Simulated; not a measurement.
The calculation's input:

```
crystal:
  periodic: [false, false, false]
  atoms:
    - {symbol: O, position_ang: [-0.410845, 1.077836, -1.615406]}
    - {symbol: P, position_ang: [-0.910868, -0.164037, -0.655887]}
    - {symbol: Si, position_ang: [1.053090, -0.922233, 0.208594]}
    - {symbol: S, position_ang: [-1.472070, 0.721331, 1.178041]}
    - {symbol: H, position_ang: [0.177053, 1.707843, -1.184352]}
    - {symbol: H, position_ang: [1.758461, 0.162421, 0.949534]}
    - {symbol: H, position_ang: [1.906616, -1.366503, -0.924071]}
    - {symbol: H, position_ang: [0.775218, -2.064148, 1.114789]}
    - {symbol: H, position_ang: [-2.788155, 0.801190, 0.911557]}
basis:
  gaussian: {orbitals: def2-TZVPP}
hamiltonian: {xc: pbe0, dispersion: d4}
output: {orbitals: {seedname: orbitals}}
```

Command:

```sh
dft run in.yaml --threads 2 --pin off --events-out ev --progress --plain --max-ram 4352MiB
```

Geometry: PBE0-D4/def2-TZVP.

Method: RKS PBE0-D4/def2-TZVPP.

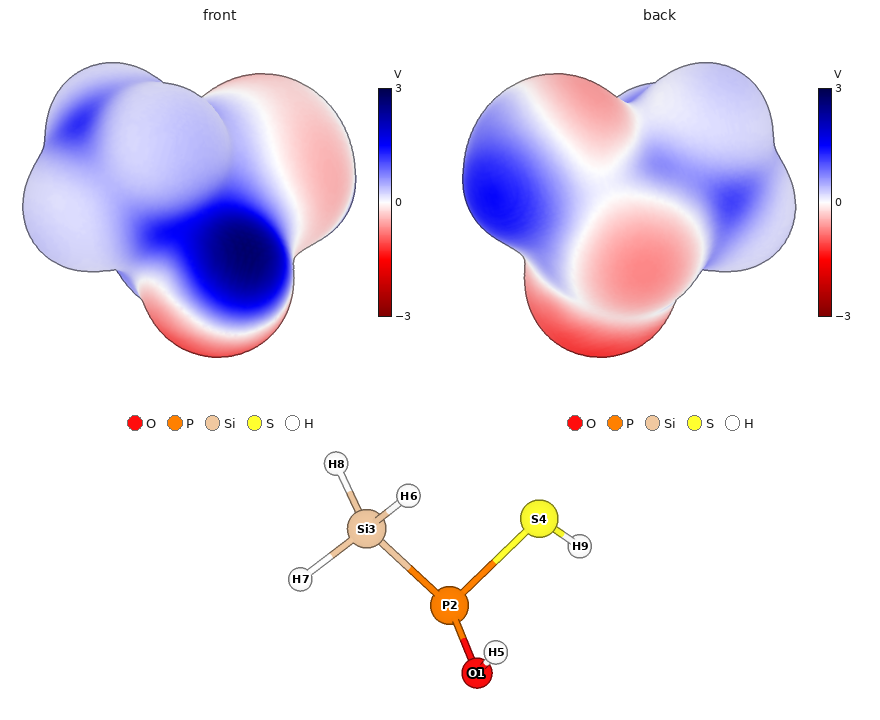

H5OPSSi (SMILES OP([SiH3])S). The molecular electrostatic potential painted on the density surface at 0.002 e/bohr³, seen from the front and from behind; red is negative and blue positive. The bare structure is drawn below in the same view.

Question: Describe the electrostatic potential map.

Answer: The most negative region (about −1.2 V) lies over O1, the most positive (about +2.7 V) over H5. O1 is a likely acceptor of a hydrogen bond.

The PBE0-D4/def2-TZVPP single point behind this (9 atoms in its input) took 3.5 s of wall time on 2 threads of AMD EPYC 9R14. The host was shared with other jobs. The program was a development build.
